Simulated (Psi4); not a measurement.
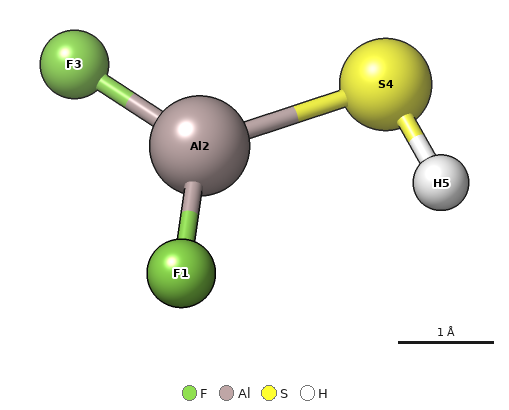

Figure 1. The structure (ball-and-stick view, seen at an oblique angle; atoms are numbered from 1 in the order of the input). Sticks mark near contacts. Bond lengths as drawn: Al–F 1.64 Å, Al–S 2.15 Å and H–S 1.35 Å.

**Run report: AlHSF$_{2}$, single-point calculation**

System: AlHSF$_{2}$.
Method: r2SCAN/6-31G*, RKS (Psi4 1.11).

The geometry comes from this level: PBE0-D4/def2-TZVP.

### Input file (calc.in)
```
memory 1.6 GB

molecule molecule1 {
  0 1
  F      0.892200     0.387900     1.495500
  Al     0.340300    -0.464700     0.211000
  F      0.820600    -2.015600     0.014600
  S     -1.003400     0.425700    -1.216000
  H     -0.999700     1.593000    -0.546400
  symmetry c1
}

set {
  basis    6-31G*
  scf_type df
}

e, wfn = energy("r2scan", return_wfn=True)
```

Launch command:
```bash
psi4 -n 1 calc.in calc.out
```

### Log
```
Psi4 1.11 release

   => Loading Basis Set <=

    Name: 6-31G*
    Role: ORBITAL
    Keyword: BASIS

         ---------------------------------------------------------
                                   SCF
                              RKS Reference
                        1 Threads,   1525 MiB Core
         ---------------------------------------------------------

  ==> Geometry <==

    Molecular point group: c1
    Full point group: C1

    Geometry (in Angstrom), charge = 0, multiplicity = 1:

       Center              X                  Y                   Z               Mass
    ------------   -----------------  -----------------  -----------------  -----------------
         F            0.804060569319     0.676247825577     1.547012979869    18.998403162730
         AL           0.252160569319    -0.176352174423     0.262512979869    26.981538530000
         F            0.732460569319    -1.727252174423     0.066112979869    18.998403162730
         S           -1.091539430681     0.714047825577    -1.164487020131    31.972071174400
         H           -1.087839430681     1.881347825577    -0.494887020131     1.007825032230

  Running in c1 symmetry.

  Rotational constants: A =      0.21747  B =      0.10339  C =      0.07008 [cm^-1]
  Rotational constants: A =   6519.54740  B =   3099.58163  C =   2100.80044 [MHz]
  Nuclear repulsion =  199.896858416041425

  Charge       = 0
  Multiplicity = 1
  Electrons    = 48
  Nalpha       = 24
  Nbeta        = 24

  ==> Algorithm <==

  SCF Algorithm Type is DF.
  DIIS enabled.
  MOM disabled.
  Fractional occupation disabled.
  Guess Type is SAD.
  Energy threshold   = 1.00e-06
  Density threshold  = 1.00e-06
  Integral threshold = 1.00e-12

  ==> Primary Basis <==

  Basis Set: 6-31G*
    Blend: 6-31G*
    Number of shells: 30
    Number of basis functions: 70
    Number of Cartesian functions: 70
    Spherical Harmonics?: false
    Max angular momentum: 2

  ==> DFT Potential <==

   => LibXC <=

    Version 7.1.2

   => Composite Functional: R2SCAN <=

    r2SCAN Meta-GGA XC Functional  (0.1021/acs.jpclett.0c02405)

    Deriv               =              1
    GGA                 =           TRUE
    Meta                =           TRUE

    Exchange Hybrid     =          FALSE
    MP2 Hybrid          =          FALSE

   => Exchange Functionals <=

    1.0000   XC_MGGA_X_R2SCAN

   => Correlation Functionals <=

    1.0000   XC_MGGA_C_R2SCAN

   => LibXC Density Thresholds  <==

    XC_MGGA_C_R2SCAN:  1.00E-15
    XC_MGGA_X_R2SCAN:  1.00E-11

   => Molecular Quadrature <=

    Radial Scheme          =       TREUTLER
    Pruning Scheme         =           NONE
    Nuclear Scheme         =       TREUTLER

    Blocking Scheme        =         OCTREE
    BS radius alpha        =              1
    Pruning alpha          =              1
    Radial Points          =             75
    Spherical Points       =            302
    Total Points           =         108810
    Total Blocks           =            878
    Max Points             =            256
    Max Functions          =             68
    Weights Tolerance      =       1.00E-15

   => Loading Basis Set <=

    Name: (6-31G* AUX)
    Role: JKFIT
    Keyword: DF_BASIS_SCF

  ==> Integral Setup <==

  DFHelper Memory: AOs need 0.019 GiB; user supplied 0.687 GiB.
  SCF_SUBTYPE=INCORE selected. In-core MEM_DF algorithm will be used.
  Using in-core AOs.

  ==> MemDFJK: Density-Fitted J/K Matrices <==

    J tasked:                   Yes
    K tasked:                    No
    wK tasked:                   No
    Memory [MiB]:               703
    Algorithm:                 Core
    Schwarz Cutoff:           1E-12
    Mask sparsity (%):       2.5306
    Fitting Condition:        1E-10

   => Auxiliary Basis Set <=

  Basis Set: (6-31G* AUX)
    Blend: CC-PVDZ-JKFIT
    Number of shells: 129
    Number of basis functions: 447
    Number of Cartesian functions: 447
    Spherical Harmonics?: false
    Max angular momentum: 3

  Cached 100.0% of DFT collocation blocks in 0.431 [GiB].

  Minimum eigenvalue in the overlap matrix is 5.8385727741E-03.
  Reciprocal condition number of the overlap matrix is 1.0593254254E-03.
    Using symmetric orthogonalization.

  ==> Pre-Iterations <==

  SCF Guess: Superposition of Atomic Densities via on-the-fly atomic UHF (no occupation information).

   -------------------------
    Irrep   Nso     Nmo
   -------------------------
     A         70      70
   -------------------------
    Total      70      70
   -------------------------

  ==> Iterations <==

                           Total Energy        Delta E     RMS |[F,P]|

   @DF-RKS iter SAD:  -840.31199275232586   -8.40312e+02   0.00000e+00
   @DF-RKS iter   1:  -840.76194987895860   -4.49957e-01   9.54679e-03 DIIS/ADIIS
   @DF-RKS iter   2:  -840.50315697697488    2.58793e-01   1.59838e-02 DIIS/ADIIS
   @DF-RKS iter   3:  -840.92071949067611   -4.17563e-01   1.58393e-03 DIIS/ADIIS
   @DF-RKS iter   4:  -840.92726500894992   -6.54552e-03   4.13644e-04 DIIS/ADIIS
   @DF-RKS iter   5:  -840.92775104951647   -4.86041e-04   1.29307e-04 DIIS/ADIIS
   @DF-RKS iter   6:  -840.92780531421488   -5.42647e-05   2.73352e-05 DIIS
   @DF-RKS iter   7:  -840.92780730651361   -1.99230e-06   7.84674e-06 DIIS
   @DF-RKS iter   8:  -840.92780743219748   -1.25684e-07   3.46173e-06 DIIS
   @DF-RKS iter   9:  -840.92780745167511   -1.94776e-08   9.45222e-07 DIIS
  Energy and wave function converged.

  ==> Post-Iterations <==

   Electrons on quadrature grid:
      Ntotal   =   48.0000266279 ; deviation = 2.663e-05

    Orbital Energies [Eh]
    ---------------------

    Doubly Occupied:

       1A    -88.564553     2A    -55.823278     3A    -24.486895
       4A    -24.483837     5A     -7.869605     6A     -5.815997
       7A     -5.811888     8A     -5.807887     9A     -4.122267
      10A     -2.664152    11A     -2.658027    12A     -2.657643
      13A     -1.119523    14A     -1.111157    15A     -0.712744
      16A     -0.444875    17A     -0.414233    18A     -0.400331
      19A     -0.382304    20A     -0.382014    21A     -0.365675
      22A     -0.357305    23A     -0.319872    24A     -0.267776

    Virtual:

      25A     -0.049801    26A     -0.017621    27A     -0.005662
      28A      0.066002    29A      0.096004    30A      0.168573
      31A      0.176854    32A      0.251428    33A      0.256016
      34A      0.326741    35A      0.377034    36A      0.386505
      37A      0.426668    38A      0.455254    39A      0.494076
      40A      0.575943    41A      0.674993    42A      0.714562
      43A      0.728853    44A      0.753754    45A      0.850684
      46A      0.919886    47A      1.090760    48A      1.176844
      49A      1.221983    50A      1.226793    51A      1.249117
      52A      1.299194    53A      1.301377    54A      1.370742
      55A      1.631056    56A      1.654374    57A      1.820565
      58A      1.822116    59A      1.833751    60A      1.843916
      61A      1.897224    62A      1.996509    63A      2.046817
      64A      2.047001    65A      2.263296    66A      2.612015
      67A      2.647403    68A      3.980579    69A      4.238133
      70A      4.292344

    Final Occupation by Irrep:
              A
    DOCC [    24 ]
    NA   [    24 ]
    NB   [    24 ]

  @DF-RKS Final Energy:  -840.92780745167511

   => Energetics <=

    Nuclear Repulsion Energy =            199.8968584160414252
    One-Electron Energy =               -1565.6258692737114870
    Two-Electron Energy =                 590.4871734219777863
    DFT Exchange-Correlation Energy =     -65.6859700159828037
    Empirical Dispersion Energy =           0.0000000000000000
    VV10 Nonlocal Energy =                  0.0000000000000000
    Total Energy =                       -840.9278074516751076

Computation Completed

Properties will be evaluated at   0.000000,   0.000000,   0.000000 [a0]

Properties computed using the SCF density matrix

 Multipole Moments:

 ------------------------------------------------------------------------------------
     Multipole            Electronic (a.u.)      Nuclear  (a.u.)        Total (a.u.)
 ------------------------------------------------------------------------------------

 L = 1.  Multiply by 2.5417464519 to convert [e a0] to [Debye]
 Dipole X            :          2.6002445           -2.7319632           -0.1317187
 Dipole Y            :         -2.4891690            2.9375710            0.4484020
 Dipole Z            :          2.3255499           -2.2598799            0.0656700
 Magnitude           :                                                    0.4719393

 ------------------------------------------------------------------------------------

	total time  =          6 seconds =       0.10 minutes

    Psi4 run time: 0:00:05.68
```

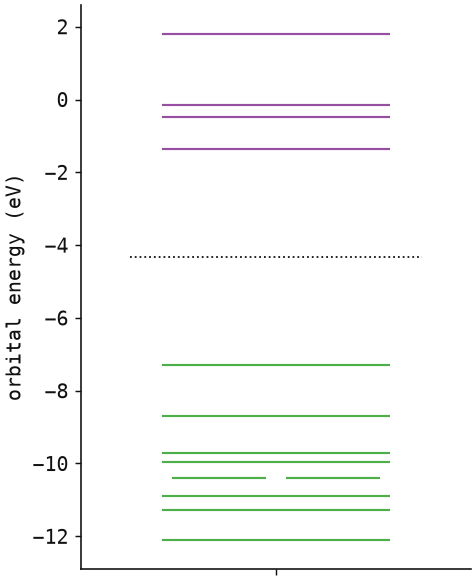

Figure 2. Orbital energies near the frontier; the dotted line parts filled from empty levels, and levels within 0.02 eV of each other stand side by side. Highest filled −7.29 eV, lowest empty −1.36 eV, 5.93 eV apart.

### Summary

```csv
quantity,value
outcome,converged
total energy,−840.927807 hartree
basis functions,70
HOMO,−7.29 eV
LUMO,−1.36 eV
dipole moment,1.20 D
hardware,"1 thread of Intel Xeon @ 2.60GHz (Ice Lake), 24 GiB of memory available, shared host"
wall time,6.9 s
peak memory,0.66 GiB
```
